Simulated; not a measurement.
A series of calculations on CH6ClSSi

Part 1: Relaxation

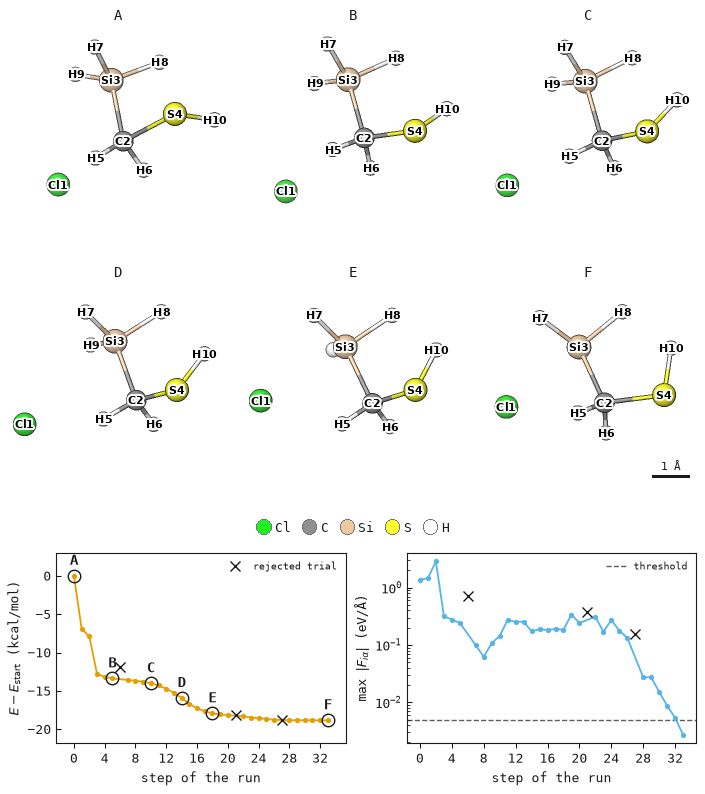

Frames of a relaxation of CH6ClSSi (charge −1) (started from a transition state, displaced along its imaginary mode), marked on the history of the run. The picture is a ball-and-stick view, seen from a free direction.

These are results of RKS PBE0-D4/def2-TZVPD, not measurements.

The input:
```yaml
crystal:
  periodic: [false, false, false]
  atoms:
    - {symbol: Cl, position_ang: [-1.145342, -1.868060, -1.933765]}
    - {symbol: C, position_ang: [-0.760532, -0.156217, 0.068703]}
    - {symbol: Si, position_ang: [0.959403, 0.246200, -0.531334]}
    - {symbol: S, position_ang: [-0.660260, 1.155510, 1.689936]}
    - {symbol: H, position_ang: [-1.650064, 0.223141, -0.491093]}
    - {symbol: H, position_ang: [-0.989768, -1.137788, 0.538904]}
    - {symbol: H, position_ang: [0.987877, 1.722229, -0.783446]}
    - {symbol: H, position_ang: [1.890390, -0.077264, 0.597119]}
    - {symbol: H, position_ang: [1.525311, -0.396367, -1.733817]}
    - {symbol: H, position_ang: [-0.157015, 0.288515, 2.578793]}
basis:
  gaussian: {orbitals: def2-TZVPD}
total_charge: -1
hamiltonian: {xc: pbe0, dispersion: d4}
relax: {f_tol: 0.005, max_steps: 200}
```

Run as
```bash
dft run in.yaml --threads 8 --pin off --events-out ev --progress --plain --max-ram 19148MiB
```

**Describe the path.**

Over 30 accepted moves (33 points after the start) the energy falls by 18.8 kcal/mol. The largest force component goes from 1.4 to 0.0027 eV/Å. The line search rejected the trial steps at points 6, 21, 27 of the run, counted from 0. The largest move after the best rigid fit is that of Cl1, 1.18 Å. Largest moves by element: Cl 1.18 Å, H 1.12 Å, S 0.96 Å, C 0.35 Å, Si 0.28 Å. Near-neighbour distances that change, for instance: Cl1–Si3 3.296 → 2.602 Å, Cl1–C2 2.662 → 2.999 Å, C2–S4 2.088 → 1.815 Å, Si3–H8 1.498 → 1.548 Å. Bond angles that change, for instance: Si3–C2–S4 94.0° → 116.2°, Si3–C2–H6 121.1° → 107.4°, Si3–C2–H5 120.0° → 107.4°. Among other motions, groups turn about C2–S4 by about 90°. Cost: 82 s on 8 threads of Arm Neoverse V2 (shared host). From step 0 to 5: S4 moves most (0.48 Å), energy −13.4 kcal/mol. From step 5 to 10: Cl1 moves most (0.51 Å), energy −0.64 kcal/mol. From step 10 to 14: Cl1 moves most (0.77 Å), energy −1.92 kcal/mol. From step 14 to 18: Cl1 moves most (0.60 Å), energy −1.99 kcal/mol. From step 18 to 33: S4 moves most (0.62 Å), energy −0.91 kcal/mol.

| step | E − E(0), kcal/mol | largest force component, eV/Å | note |
| --- | --- | --- | --- |
| 0 | 0.00 | 1.3689 |  |
| 1 | -6.91 | 1.4720 |  |
| 2 | -7.90 | 2.8719 |  |
| 3 | -12.78 | 0.3195 |  |
| 4 | -13.18 | 0.2766 |  |
| 5 | -13.38 | 0.2429 |  |
| 6 | -11.85 | 0.7166 | rejected |
| 7 | -13.57 | 0.0987 |  |
| 8 | -13.68 | 0.0622 |  |
| 9 | -13.81 | 0.1074 |  |
| 10 | -14.02 | 0.1442 |  |
| 11 | -14.28 | 0.2734 |  |
| 12 | -14.73 | 0.2542 |  |
| 14 | -15.95 | 0.1731 |  |
| 15 | -16.68 | 0.1878 |  |
| 16 | -17.28 | 0.1826 |  |
| 17 | -17.67 | 0.1905 |  |
| 18 | -17.94 | 0.1845 |  |
| 20 | -18.17 | 0.2419 |  |
| 21 | -18.15 | 0.3708 | rejected |
| 22 | -18.31 | 0.3112 |  |
| 23 | -18.48 | 0.1700 |  |
| 25 | -18.66 | 0.1787 |  |
| 26 | -18.76 | 0.1330 |  |
| 27 | -18.75 | 0.1553 | rejected |
| 28 | -18.83 | 0.0272 |  |
| 29 | -18.84 | 0.0273 |  |
| 31 | -18.84 | 0.0087 |  |
| 32 | -18.84 | 0.0054 |  |
| 33 | -18.84 | 0.0027 |  |

Part 2: Relaxation

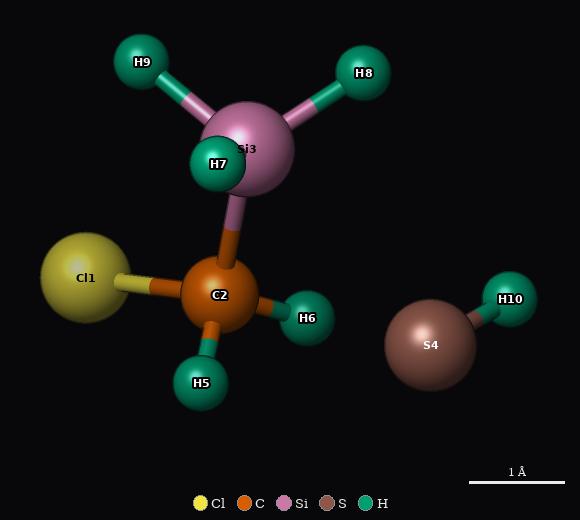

This is the input geometry for a relaxation of CH6ClSSi (charge −1) (started from a transition state, displaced along its imaginary mode). The picture is a ball-and-stick view, seen at a tilt.

Method: RKS PBE0-D4/def2-TZVPD.

The input:
```yaml
crystal:
  periodic: [false, false, false]
  atoms:
    - {symbol: Cl, position_ang: [-1.122875, -1.741701, -1.766203]}
    - {symbol: C, position_ang: [-0.811709, -0.524328, -0.402333]}
    - {symbol: Si, position_ang: [0.924259, 0.288435, -0.452718]}
    - {symbol: S, position_ang: [-0.593820, 1.279769, 1.798944]}
    - {symbol: H, position_ang: [-1.638165, 0.247218, -0.452669]}
    - {symbol: H, position_ang: [-0.989639, -1.083417, 0.576161]}
    - {symbol: H, position_ang: [0.974872, 1.729007, -0.791602]}
    - {symbol: H, position_ang: [1.885034, -0.084467, 0.611691]}
    - {symbol: H, position_ang: [1.511441, -0.377604, -1.691611]}
    - {symbol: H, position_ang: [-0.139398, 0.266987, 2.570339]}
basis:
  gaussian: {orbitals: def2-TZVPD}
total_charge: -1
hamiltonian: {xc: pbe0, dispersion: d4}
relax: {f_tol: 0.005, max_steps: 200}
```

Launched with:
```bash
dft run in.yaml --threads 8 --pin off --events-out ev --progress --plain --max-ram 19148MiB
```

Question: Predict the outcome.

Answer: The largest move after the best rigid fit is that of S4, 0.33 Å. By element the largest moves are S 0.33 Å, H 0.17 Å, Si 0.10 Å, Cl 0.06 Å, C 0.06 Å. Near-neighbour distances that change, for instance: Si3–S4 2.891 → 2.676 Å, C2–H6 1.141 → 1.087 Å, C2–H5 1.132 → 1.087 Å, Cl1–C2 1.854 → 1.828 Å. Among the angles between lasting bonds that change: H7–Si3–H9 103.1° → 98.8°, H7–Si3–H8 112.8° → 117.0°, H5–C2–H6 105.0° → 107.6°. The energy falls by 4.04 kcal/mol in 11 accepted moves (12 points after the start). Largest force component: 1.5 eV/Å at the start, 0.0014 eV/Å at the end. The line search rejected the trial step at point 5 of the run, counted from 0.

Step by step:

```tsv
step	E − E(0), kcal/mol	largest force component, eV/Å	note
0	0.00	1.4519	
1	-3.06	0.4456	
2	-3.59	0.3177	
3	-3.68	0.1985	
4	-3.91	0.2251	
5	-3.88	0.2145	rejected
6	-4.03	0.0370	
7	-4.04	0.0095	
8	-4.04	0.0157	
9	-4.04	0.0121	
10	-4.04	0.0069	
11	-4.04	0.0056	
12	-4.04	0.0014
```

The structure at the end:

```xyz
10

Cl   -1.0732   -1.7719   -1.7772
C    -0.8333   -0.5747   -0.4168
Si    0.8590    0.3066   -0.3829
S    -0.2799    1.3921    1.7823
H    -1.6372    0.1522   -0.5052
H    -0.9945   -1.1331    0.5023
H     0.9164    1.7561   -0.7347
H     1.8734   -0.1949    0.5875
H     1.4512   -0.2717   -1.6745
H    -0.2819    0.3394    2.6191
```

After the run, drawn alike:

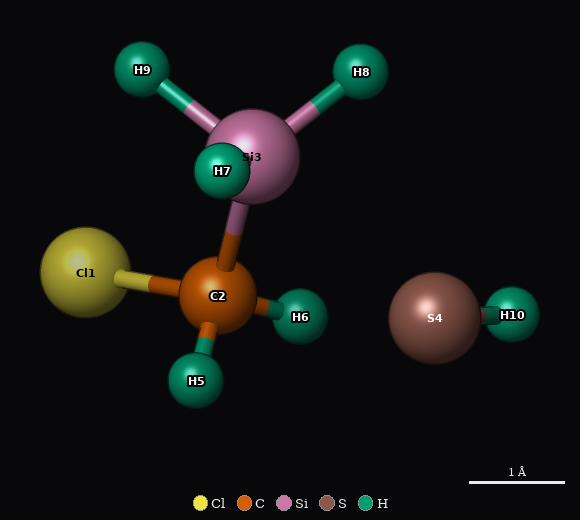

Limits of the set-up: the start holds two separate molecules, 2.6 Å apart at their closest, whose relative position is a soft coordinate.

Part 3: Reaction

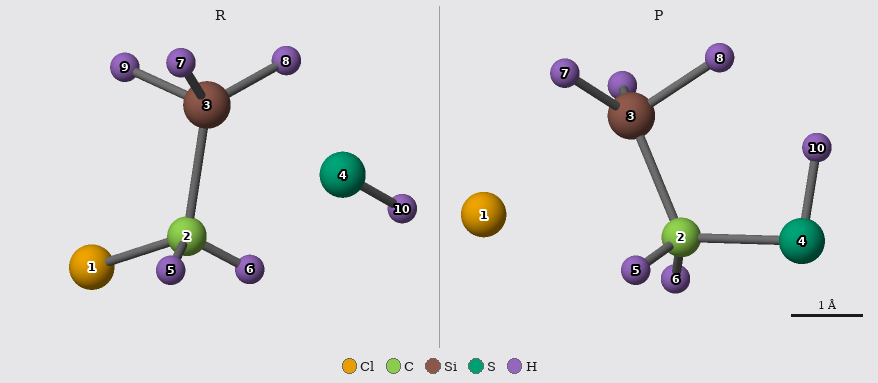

Reactant (R) and product (P) of one elementary step of CH₆ClSSi (charge −1). The picture is a ball-and-stick view, seen at a tilt.

Stationary points at PBE0-D4/def2-TZVPD, single-point energies with CCSD(T)/CBS, PBE-QIDH, B97M-V, wB97M-V, B2PLYP, BLYP-D4 (def2-TZVPPD where no basis is named). The energies are electronic, without zero-point or thermal terms, and both ends are the minima reached downhill from the saddle, with any fragments still in contact. CCSD(T)/CBS stands for a frozen-core estimate: MP2 correlation extrapolated from def2-TZVPPD and def2-QZVPPD, CCSD(T) minus MP2 from the smaller set.

Q: What is the transition state like, and how high is the barrier?

A: Counted by bonded pieces, R holds CH₅ClSi + SH and P holds CH₆SSi + Cl. From R over the saddle to P, a bond forms: C2–S4 (3.00 → 2.47 → 1.82 Å). A bond breaks: Cl1–C2 (1.83 → 2.26 → 3.00 Å). The saddle has one imaginary mode, 407i cm⁻¹. With CCSD(T)/CBS the barrier is 8.6 kcal/mol from R and 29.2 kcal/mol from P, and P lies 20.7 kcal/mol below R.

```tsv
level	barrier from R (kcal/mol)	barrier from P (kcal/mol)	P less R (kcal/mol)
CCSD(T)/CBS	8.6	29.2	−20.7
PBE-QIDH	9.8	31.2	−21.3
B97M-V	6.4	27.1	−20.6
wB97M-V	9.4	30.5	−21.1
B2PLYP	5.7	26.1	−20.4
BLYP-D4	0.9	19.8	−18.9
```

Against CCSD(T)/CBS, wB97M-V comes closest on the barrier from R (+0.9 kcal/mol) and BLYP-D4 misses most (−7.7 kcal/mol).

The saddle point in the same view, with dashed sticks for the bonds that form or break:

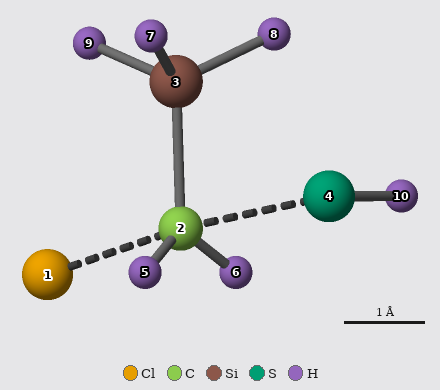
